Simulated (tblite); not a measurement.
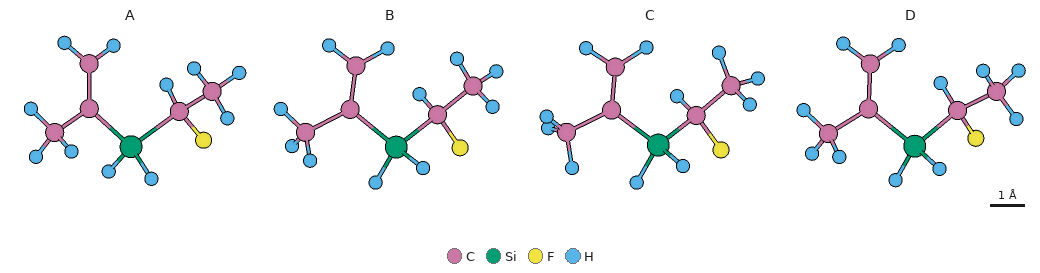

4 geometries from one relaxation of C5H11FSi, in shuffled order. The picture is a ball-and-stick view, seen at a tilt.

The calculation used GFN2-xTB geometry optimisation, gas phase in tblite. 

Question: Order the frames from highest to lowest energy.

Answer: C, B, D, A. They are steps 0, 65, 122, 178, at +0.416 eV, +0.043 eV, +0.015 eV relative to the last. The largest move after the best rigid fit is that of an H atom, 1.23 Å. By element the largest moves are H 1.23 Å, C 0.63 Å, Si 0.48 Å, F 0.37 Å. Near-neighbour distances that change, for instance: C–Si 1.847 → 1.923 Å, C–Si 1.833 → 1.890 Å, C–H 1.129 → 1.089 Å, H–Si 1.489 → 1.467 Å. Bond angles that change, for instance: H–C–H 113.7° → 107.4°, C–C–H 115.0° → 109.6°, C–Si–H 112.8° → 107.8°. Among other motions, groups turn about C–Si by about 45°, C–C by about 30°. After 178 geometry steps the energy has fallen by 0.416 eV.

Time and hardware: the GFN2-xTB geometry optimisation behind this (18 atoms in its input) needed 2.1 s of wall time on one thread of Arm Neoverse N1, with a peak memory of 0.18 GiB. The host was shared, so the time is rough.
